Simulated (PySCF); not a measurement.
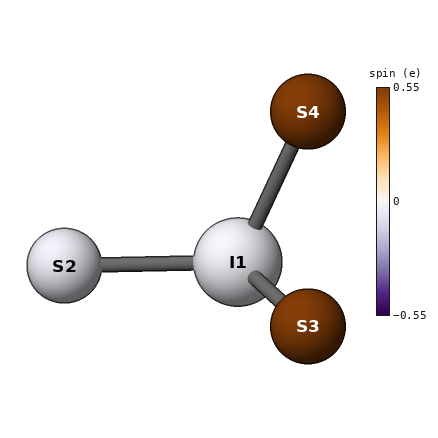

Atoms are coloured by their Mulliken spin populations. The species is neutral and a spin doublet. The computed structure is the end point of a PBE0/def2-SVP with core potentials optimisation. Properties computed with UKS-based PBE0, I def2-SVP with ECP28, S def2-SVP; scalar-relativistic core potentials; density fitting (PySCF 2.14.0).

Give the Mulliken spin populations atom by atom.

```tsv
atom	value (e)
I1	−0.04
S2	−0.05
S3	0.54
S4	0.54
```

Mulliken values depend strongly on the basis set.

Run time: the PySCF run behind this (4 atoms in its input) took 73 s of wall time on 2 threads of Intel Xeon Platinum 8488C (Sapphire Rapids). The host was shared, so the time is rough.
